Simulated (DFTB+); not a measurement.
Geometry relaxation, with input and output: CH₃AlFN (part 2 of 2)

CH₃AlFN, SMILES N=[C](F)[AlH2]; GFN1-xTB, R-SCC, dispersion built in (DFTB+ 25.1). The geometry comes from this level: GFN2-xTB.

Geometry of the input (Å):
```
N  0.1431  -1.7632  0.0684
C  0.3422  -0.6064  0.5284
F  1.0211  -0.5626  1.7022
Al -0.2265  1.1643  -0.2741
H  -0.3694  -1.7653  -0.8139
H  0.0861  2.5251  0.3972
H  -0.9966  1.0081  -1.6083
```

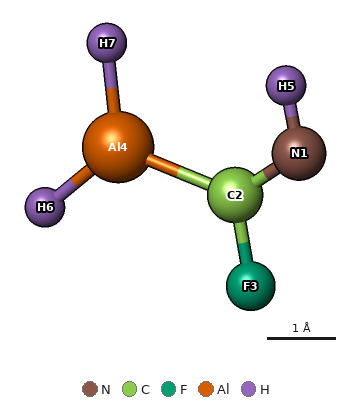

Figure 1. The geometry at step 4 of the log (ball-and-stick view, seen at a tilt; atoms are numbered from 1 in the order of the input).

What the program printed, continued
```
 iSCC Total electronic   Diff electronic      SCC error
    1   -0.13391430E+02    0.00000000E+00    0.46323923E-02
    2   -0.13391443E+02   -0.59982616E-03    0.24051433E-02
    3   -0.13391445E+02   -0.12951356E-04    0.19542999E-02
    4   -0.13391446E+02   -0.21559516E-05    0.84606686E-03
    5   -0.13391446E+02   -0.48855973E-06    0.10033185E-03
    6   -0.13391446E+02   -0.15690834E-07    0.21541648E-04
    7   -0.13391446E+02   -0.15031052E-08    0.48316738E-05

Total Energy:                      -13.3107882321 H         -362.2050 eV
Extrapolated to 0K:                -13.3107882321 H         -362.2050 eV
Total Mermin free energy:          -13.3107882321 H         -362.2050 eV
Force related energy:              -13.3107882321 H         -362.2050 eV

Maximal force component:             0.266908E-02
Averaged force norm:                 0.171387E-02

--------------------------------------------------------------------------------

***  Geometry step: 6

 iSCC Total electronic   Diff electronic      SCC error
    1   -0.13393565E+02    0.00000000E+00    0.11451620E-01
    2   -0.13393606E+02   -0.21198434E-02    0.87104127E-02
    3   -0.13393614E+02   -0.40456886E-04    0.57249367E-02
    4   -0.13393615E+02   -0.80384494E-05    0.18727828E-02
    5   -0.13393615E+02   -0.68988360E-06    0.25080681E-03
    6   -0.13393615E+02   -0.25057970E-06    0.85844830E-04
    7   -0.13393615E+02   -0.16576232E-07    0.20102305E-04
    8   -0.13393615E+02   -0.12260966E-08    0.51437134E-05

Total Energy:                      -13.3108376598 H         -362.2063 eV
Extrapolated to 0K:                -13.3108376598 H         -362.2063 eV
Total Mermin free energy:          -13.3108376598 H         -362.2063 eV
Force related energy:              -13.3108376598 H         -362.2063 eV

Maximal force component:             0.871662E-02
Averaged force norm:                 0.563606E-02

--------------------------------------------------------------------------------

***  Geometry step: 7

 iSCC Total electronic   Diff electronic      SCC error
    1   -0.13392032E+02    0.00000000E+00    0.77545929E-02
    2   -0.13392041E+02    0.15824995E-02    0.31695666E-02
    3   -0.13392042E+02   -0.85426798E-05    0.17643619E-02
    4   -0.13392043E+02   -0.15380974E-05    0.74004385E-03
    5   -0.13392043E+02   -0.13138693E-06    0.10448903E-03
    6   -0.13392043E+02   -0.46209852E-07    0.54325983E-04
    7   -0.13392043E+02   -0.18915038E-08    0.23470933E-04
    8   -0.13392043E+02   -0.15872814E-09    0.36894958E-05

Total Energy:                      -13.3109358316 H         -362.2090 eV
Extrapolated to 0K:                -13.3109358316 H         -362.2090 eV
Total Mermin free energy:          -13.3109358316 H         -362.2090 eV
Force related energy:              -13.3109358316 H         -362.2090 eV

Maximal force component:             0.436799E-02
Averaged force norm:                 0.329701E-02

Geometry converged

--------------------------------------------------------------------------------
--------------------------------------------------------------------------------
SCC                                    +       0.04 ( 61.5%)       0.12 ( 84.9%)
Post-SCC processing                    +       0.01 ( 22.8%)       0.01 (  8.9%)
--------------------------------------------------------------------------------
Missing                                +       0.01 ( 15.7%)       0.01 (  6.2%)
Total                                  =       0.06 (100.0%)       0.15 (100.0%)
--------------------------------------------------------------------------------
```

File detailed.out
```
Fermi distribution function

Geometry optimization step: 7

********************************************************************************
 iSCC Total electronic   Diff electronic      SCC error
    8   -0.13392043E+02   -0.15872814E-09    0.36894958E-05
********************************************************************************

Coordinates of moved atoms (au):
    1      0.28067545     -3.32781776      0.14821797
    2      0.62619342     -1.11247313      0.96584470
    3      1.90850613     -1.01920442      3.18431711
    4     -0.41225765      2.14913205     -0.49372368
    5     -0.69730903     -3.33117139     -1.53678245
    6      0.16793624      4.72066354      0.75408269
    7     -1.87374456      1.92085222     -3.02193745

 Total charge:    -0.00000000

 Atomic gross charges (e)
 Atom           Charge
    1      -0.39198550
    2       0.28868745
    3      -0.23717620
    4       0.38647702
    5       0.20384136
    6      -0.11308568
    7      -0.13675845

Nr. of electrons (up):     22.00000000
Atom populations (up)
 Atom       Population
    1       5.39198550
    2       3.71131255
    3       7.23717620
    4       2.61352298
    5       0.79615864
    6       1.11308568
    7       1.13675845

l-shell populations (up)
 Atom Sh.   l       Population
    1   1   0       1.53614207
    1   2   1       3.85584344
    2   1   0       1.11665120
    2   2   1       2.59466135
    3   1   0       1.81504231
    3   2   1       5.42213389
    4   1   0       1.32184496
    4   2   1       1.09245324
    4   3   2       0.19922478
    5   1   0       0.76668007
    5   2   0       0.02947857
    6   1   0       1.11316967
    6   2   0      -0.00008399
    7   1   0       1.13712797
    7   2   0      -0.00036953

Orbital populations (up)
 Atom Sh.   l   m       Population  Label
    1   1   0   0       1.53614207  s
    1   2   1  -1       1.44110743  p_y
    1   2   1   0       1.21516279  p_z
    1   2   1   1       1.19957322  p_x
    2   1   0   0       1.11665120  s
    2   2   1  -1       1.02159684  p_y
    2   2   1   0       0.74871696  p_z
    2   2   1   1       0.82434755  p_x
    3   1   0   0       1.81504231  s
    3   2   1  -1       1.96774537  p_y
    3   2   1   0       1.64112392  p_z
    3   2   1   1       1.81326460  p_x
    4   1   0   0       1.32184496  s
    4   2   1  -1       0.50978968  p_y
    4   2   1   0       0.42355982  p_z
    4   2   1   1       0.15910373  p_x
    4   3   2  -2       0.03547958  d_xy
    4   3   2  -1       0.03469011  d_yz
    4   3   2   0       0.05913756  d_z2
    4   3   2   1       0.02687603  d_xz
    4   3   2   2       0.04304150  d_x2-y2
    5   1   0   0       0.76668007  s
    5   2   0   0       0.02947857  s2
    6   1   0   0       1.11316967  s
    6   2   0   0      -0.00008399  s2
    7   1   0   0       1.13712797  s
    7   2   0   0      -0.00036953  s2

Fermi level:                        -0.3493856718 H           -9.5073 eV
Band energy:                       -12.7223560318 H         -346.1929 eV
TS:                                  0.0000000000 H            0.0000 eV
Band free energy (E-TS):           -12.7223560318 H         -346.1929 eV
Extrapolated E(0K):                -12.7223560318 H         -346.1929 eV
Input / Output electrons (q):     22.0000000000     22.0000000000

Energy H0:                         -13.4271111786 H         -365.3703 eV
Energy SCC:                          0.0350684991 H            0.9543 eV
Total Electronic energy:           -13.3920426796 H         -364.4160 eV
Repulsive energy:                    0.0827246308 H            2.2511 eV
Halogen correction energy:           0.0000000000 H            0.0000 eV
Total energy:                      -13.3109358316 H         -362.2090 eV
Extrapolated to 0:                 -13.3109358316 H         -362.2090 eV
Total Mermin free energy:          -13.3109358316 H         -362.2090 eV
Force related energy:              -13.3109358316 H         -362.2090 eV

Non-constrained calculation

SCC converged

Full geometry written in geo_end.{xyz|gen}

Total Forces
    1     -0.001203405442      0.002092354299     -0.001869635004
    2     -0.002355363395     -0.003247453281     -0.004367993856
    3      0.001681050451      0.001715358191      0.003055097404
    4     -0.000354663369     -0.000432458463     -0.000640845409
    5      0.001795324489     -0.000144169211      0.003079837575
    6      0.000771205523     -0.000444727001      0.001279843736
    7     -0.000334148259      0.000461095466     -0.000536304447

Maximal derivative component:        0.436799E-02 au
Max force for moved atoms::          0.436799E-02 au

Dipole moment:   -0.53582509    0.79267494   -0.84402575 au
Dipole moment:   -1.36193164    2.01477890   -2.14529964 Debye

Geometry converged
```

Trajectory as extended XYZ (Å, eV, eV/Å), 8 frames, from step=0 to step=7
```
7
Properties=species:S:1:pos:R:3 step=0 energy=-362.18538
N     0.1431   -1.7632    0.0684
C     0.3422   -0.6064    0.5284
F     1.0211   -0.5626    1.7022
Al   -0.2265    1.1643   -0.2741
H    -0.3694   -1.7653   -0.8139
H     0.0861    2.5251    0.3972
H    -0.9966    1.0081   -1.6083
7
Properties=species:S:1:pos:R:3 step=1 energy=-362.16736
N     0.1405   -1.7624    0.0640
C     0.3460   -0.6120    0.5344
F     1.0209   -0.5622    1.7018
Al   -0.2285    1.1697   -0.2770
H    -0.3685   -1.7662   -0.8124
H     0.0859    2.5256    0.3970
H    -0.9963    1.0075   -1.6078
7
Properties=species:S:1:pos:R:3 step=2 energy=-362.19508
N     0.1468   -1.7656    0.0745
C     0.3379   -0.5999    0.5216
F     1.0226   -0.5639    1.7046
Al   -0.2248    1.1598   -0.2715
H    -0.3716   -1.7643   -0.8175
H     0.0862    2.5255    0.3975
H    -0.9971    1.0084   -1.6091
7
Properties=species:S:1:pos:R:3 step=3 energy=-362.20385
N     0.1462   -1.7594    0.0742
C     0.3329   -0.5941    0.5136
F     1.0184   -0.5618    1.6975
Al   -0.2198    1.1464   -0.2641
H    -0.3672   -1.7629   -0.8099
H     0.0867    2.5217    0.3978
H    -0.9972    1.0101   -1.6091
7
Properties=species:S:1:pos:R:3 step=4 energy=-362.20163
N     0.1462   -1.7613    0.0741
C     0.3334   -0.5955    0.5143
F     1.0208   -0.5639    1.7015
Al   -0.2212    1.1502   -0.2661
H    -0.3681   -1.7632   -0.8116
H     0.0865    2.5244    0.3977
H    -0.9976    1.0092   -1.6099
7
Properties=species:S:1:pos:R:3 step=5 energy=-362.20500
N     0.1474   -1.7595    0.0763
C     0.3334   -0.5928    0.5144
F     1.0169   -0.5606    1.6950
Al   -0.2194    1.1452   -0.2634
H    -0.3681   -1.7629   -0.8116
H     0.0868    2.5201    0.3978
H    -0.9968    1.0105   -1.6085
7
Properties=species:S:1:pos:R:3 step=6 energy=-362.20634
N     0.1472   -1.7587    0.0764
C     0.3294   -0.5837    0.5080
F     1.0057   -0.5344    1.6782
Al   -0.2152    1.1285   -0.2568
H    -0.3659   -1.7620   -0.8079
H     0.0893    2.4918    0.3991
H    -0.9903    1.0184   -1.5970
7
Properties=species:S:1:pos:R:3 step=7 energy=-362.20902
N     0.1485   -1.7610    0.0784
C     0.3314   -0.5887    0.5111
F     1.0099   -0.5393    1.6851
Al   -0.2182    1.1373   -0.2613
H    -0.3690   -1.7628   -0.8132
H     0.0889    2.4981    0.3990
H    -0.9915    1.0165   -1.5991
```

Results in brief

```tsv
quantity	value
outcome	converged
Mermin free energy	−13.310936 hartree
basis functions	27
largest force	0.305 eV/Å
HOMO	−11.40 eV
LUMO	−7.62 eV
dipole moment	3.24 D
hardware	1 thread of Intel Xeon (Sapphire Rapids), 32 GiB of memory available, shared host
peak memory	0.073 GiB
```

Notes

Settings noted for this run: optimiser.

The DFTB+ run behind this (7 atoms in its input) took 0.18 s (wall time) on one thread of Intel Xeon Platinum 8488C (Sapphire Rapids). Launch command: `dftb+ > output.log`. The machine was shared, so the time is rough.
